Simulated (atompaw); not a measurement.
Pseudopotential generation, with input and output: Yb

- system: ytterbium (Yb, Z = 70), core [Kr] 4d10 5s2, reference valence 4f14 5p6 5d0 6s1.75 6p0 (an ion of charge +0.25), valence charge 22.
- method: PAW (atompaw) potential, PBE, scalar-relativistic, made with atompaw 4.2.0.5

## The input
```
Yb 70
GGA-PBE scalarrelativistic loggrid 2001 logderivrange -4 5 226
6 6 5 4 0 0
6 0 1.75
6 1 0
5 2 0
0 0 0
c
c
c
c
c
v
c
c
c
v
v
c
c
v
v
3
3.00 2.35 2.35 1.75
y
0.05
n
n
y
4.7
n
y
0.85
n
custom polynom vanderbiltortho besselshape
bessel
3.00
3.00
1.65
2.90
3.00
3.00
1.05
1.05
```

The lines that ask for output files, and the closing END, are left off the end of the input.

Hardware: 1 CPU thread, shared host.

Run as:
```bash
atompaw < Yb.input > Yb.log
```

## The program's output
```
 Completed calculations for Yb (AE)

 Exchange-correlation type: GGA, Perdew-Burke-Ernzerhof

 Radial integration grid is logarithmic
 r0 =   9.7284957E-05 h =   6.8099470E-03   n =      2001 rmax =   8.0000000E+01

 Scalar relativistic calculation

 AEatom converged in  43 iterations
   nz     =  70.00
   delta  =       1.458247396382E-14

 All Electron Orbital energies:
  n  l      occupancy      energy
  1  0      2.0000000E+00 -4.5016000E+03
  2  0      2.0000000E+00 -7.6277019E+02
  3  0      2.0000000E+00 -1.7201546E+02
  4  0      2.0000000E+00 -3.3932537E+01
  5  0      2.0000000E+00 -4.1527763E+00
  6  0      1.7500000E+00 -3.8124339E-01
  2  1      6.0000000E+00 -6.7220353E+02
  3  1      6.0000000E+00 -1.4471975E+02
  4  1      6.0000000E+00 -2.4975354E+01
  5  1      6.0000000E+00 -2.1313502E+00
  6  1      0.0000000E+00 -1.5660670E-01
  3  2      1.0000000E+01 -1.1151333E+02
  4  2      1.0000000E+01 -1.3192201E+01
  5  2      0.0000000E+00 -1.4554160E-01
  4  3      1.4000000E+01 -3.3612793E-01

 Total energy
   Total                    :   -28119.52615548688482

 ---
 Completed calculations for Yb (SC)

 Exchange-correlation type: GGA, Perdew-Burke-Ernzerhof

 Radial integration grid is logarithmic
 r0 =   9.7284957E-05 h =   6.8099470E-03   n =      2001 rmax =   8.0000000E+01

 Scalar relativistic calculation

 SCatom converged in   4 iterations
   nz     =  70.00
   delta  =       1.407195651084E-15

 Valence Electron Orbital energies:
  n  l      occupancy      energy
   6  0      1.7500000E+00 -3.8124339E-01
   5  1      6.0000000E+00 -2.1313502E+00
   6  1      0.0000000E+00 -1.5660670E-01
   5  2      0.0000000E+00 -1.4554160E-01
   4  3      1.4000000E+01 -3.3612792E-01

 Total energy
   Total                    :   -28119.52615543935826
   Valence                  :     -938.45090235531654

 PAW parameters:
       lmax =            3
         rc =    3.0029675806369642
        irc =         1519
   rc_shape =    2.3500436447757203
    rc_vloc =    2.3500436447757203
    rc_core =    1.7534619565886884
   Vloc: truncated form - Vps(r)=A.sin(qr)/r for r<rc
   Projector type: polynomial pseudization + Vanderbilt ortho.
   Bessel compensation charge shape zeroed at   2.3500E+00

 Number of basis functions     8
 No.   n  nodes  l      Energy         Cp coeff         Occ
  1    6    5    0   -0.3812434E+00  0.2134770E+04  0.1750000E+01
  2  999    6    0    0.5000000E-01  0.3281970E+03  0.0000000E+00
  3    5    3    1   -0.2131350E+01 -0.1798020E+00  0.6000000E+01
  4    6    4    1   -0.1566067E+00  0.4235209E+02  0.0000000E+00
  5    5    2    2   -0.1455416E+00  0.2259871E+03  0.0000000E+00
  6  999    3    2    0.4700000E+01 -0.1943662E+01  0.0000000E+00
  7    4    0    3   -0.3361279E+00 -0.9516044E+00  0.1400000E+02
  8  999    1    3    0.8500000E+00 -0.1118002E+02  0.0000000E+00

 Eigenvalues of overlap operator (in the basis of projectors):
    1        9.66402299E-02
    2        5.26414731E-01
    3        6.29551620E-01
    4        2.90638512E+00
    5        1.25044203E+02
    6        5.82330009E+02
    7        7.58761394E+02
    8        3.01875933E+03

 Orbital leakage outside PAW augmentation regions
   orb  is_core?  %out_of_sphere
   1 0    T           0.00
   2 0    T           0.00
   3 0    T           0.00
   4 0    T           0.00
   5 0    T           0.12
   6 0    F          70.52
   2 1    T           0.00
   3 1    T           0.00
   4 1    T           0.00
   5 1    F           1.19
   6 1    F          92.03
   3 2    T           0.00
   4 2    T           0.00
   5 2    F          50.46
   4 3    F           0.61

 Summary of PAW energies
   Total valence energy     :   -938.45090117654286
   Smooth energy            :    179.53236616176838
   One center               :  -1117.98326733831118
   Smooth kinetic           :    162.02281254097744
   Vloc energy              :     33.95727407781823
   Smooth exch-corr         :    -23.15957802318561
   One-center xc            :   -562.31926257486668
```

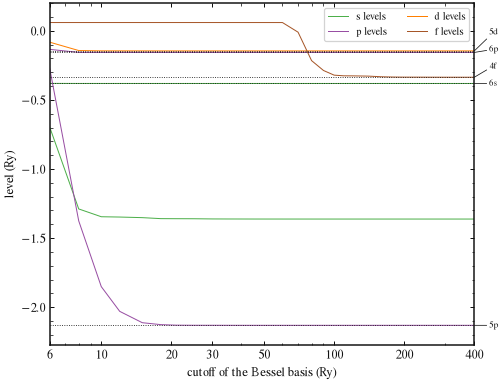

**Figure 1.** The pseudo-atom Hamiltonian at the reference potential is diagonalised in spherical Bessel functions (20 bohr box) up to the cutoff. Curves: the lowest levels of each channel that holds a bound state. Dotted lines: the all-electron valence levels.

- Ghost states: ghost state below the valence levels: s at -18.5 eV. A ghost is a state of the pseudo-atom that lies below a valence level of its channel, or is bound in a channel without one, and matches no all-electron valence level; bound levels above the valence ones can be real empty states. In Ry: s -1.36.
- Onset of the ghost: the lowest s curve lies clearly below the lowest valence level of its channel already at the lowest cutoff, 6 Ry, and ends at -1.36 Ry.
- All-electron valence levels: 6s: -0.38 Ry; 5p: -2.13 Ry; 6p: -0.16 Ry; 5d: -0.15 Ry; 4f: -0.34 Ry.

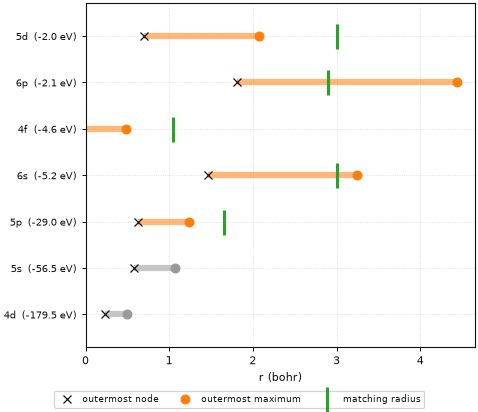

**Figure 2.** Outer shells of the all-electron reference atom: each bar runs from the outermost node (or the nucleus) to the outermost maximum of u(r); the tick is the radius chosen for the pseudo-wave. Shells without a tick have no pseudo-wave of their own. Levels, nodes and maxima are from ld1.x, scalar-relativistic.

- Radii against the shells: 5p: 1.65 bohr, outside the maximum; 6s: 3.00 bohr, between node and maximum; 4f: 1.05 bohr, outside the maximum; 6p: 2.90 bohr, between node and maximum; 5d: 3.00 bohr, outside the maximum.

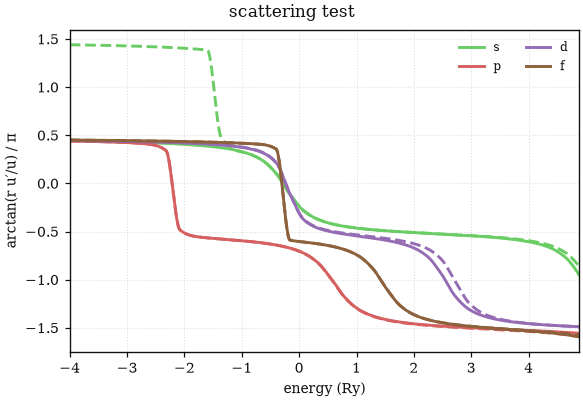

**Figure 3.** Unwrapped phase arctan(r u′/u) in units of π against energy, all-electron (solid) and pseudo (dashed); the pseudo phase is matched to the all-electron one at the reference energy. Here u = r R(r). A near-vertical step is a level narrower than the spacing of the points behind the curves.

- First channel to depart above its reference energy: the d channel: its phase error passes 0.05 rad 1.5 Ry above its reference energy, against 4.5 Ry for p.
- Range over which the phases agree within 0.05 rad: s: between about -1.3 and 4.2 Ry; p: up to about 4.3 Ry; d: up to about 1.3 Ry; f: up to about 4.8 Ry.
- Ghost states: Going away from the reference energies, the phases part by more than π/2 in: s at about -1.5 Ry (below its reference energy, pseudo phase higher, at the flagged ghost). Such a step is either a state that only one of the two atoms has or an ordinary level shifted in energy. The separate test gives: ghost state below the valence levels: s at -18.5 eV.

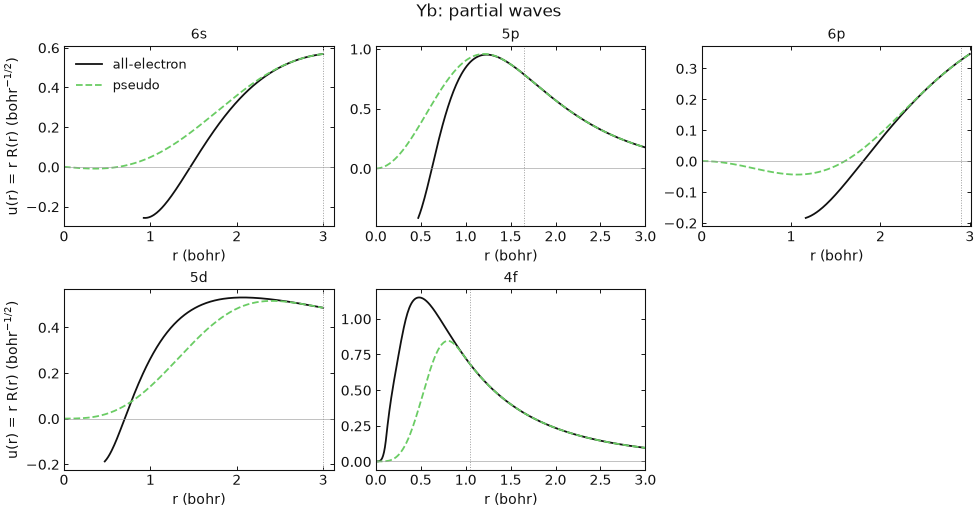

**Figure 4.** Partial waves u(r) = r R(r), all-electron (solid) and pseudo (dashed). Dotted lines mark the matching radii. The innermost oscillations of some all-electron curves aren't drawn. Pseudo-waves: 6s has a shallow node near 0.6 bohr; 5p has no node; 6p has a node at about 1.6 bohr; 5d has no node; 4f has no node. A node in 6p is allowed, since a lower shell of the same l is also in the valence.

## Summary

- outcome: generated, with a ghost state
- cutoffs needed: 200 Ry and over 300 Ry (the cutoffs, on a coarse ladder, from which the occupation-weighted sum of valence levels, in a spherical-Bessel basis at the reference potential, stays within 10 and 1 mRy of its value at 400 Ry); ghost states and empty shells don't enter this sum
- ghost test: ghost state below the valence levels: s at -18.5 eV (spherical-Bessel basis up to 400 Ry, 20 bohr box)
- lowest eigenvalue of the overlap operator S in a Bessel basis (separate test): 0.24 (s channel)
- overlap eigenvalues printed by atompaw (projector basis): 0.0966, 0.526, 0.63, 2.91, 125, 582, 759, 3.02e+03
- share of each valence orbital outside the PAW sphere: 6s 71 %, 5p 1 %, 6p 92 %, 5d 50 %, 4f 1 %
- range over which the phases arctan(r u′/u) at the test radius agree within 0.05 rad (a looser test near the poles than one of phase shifts): s: between about -1.3 and 4.2 Ry; p: up to about 4.3 Ry; d: up to about 1.3 Ry; f: up to about 4.8 Ry
- valence energy, all-electron and PAW: −938.4509 and −938.4509 Ry
- wall time: 14 s

## Remarks

The potential has a bound ghost state, so it can't be used as it stands.
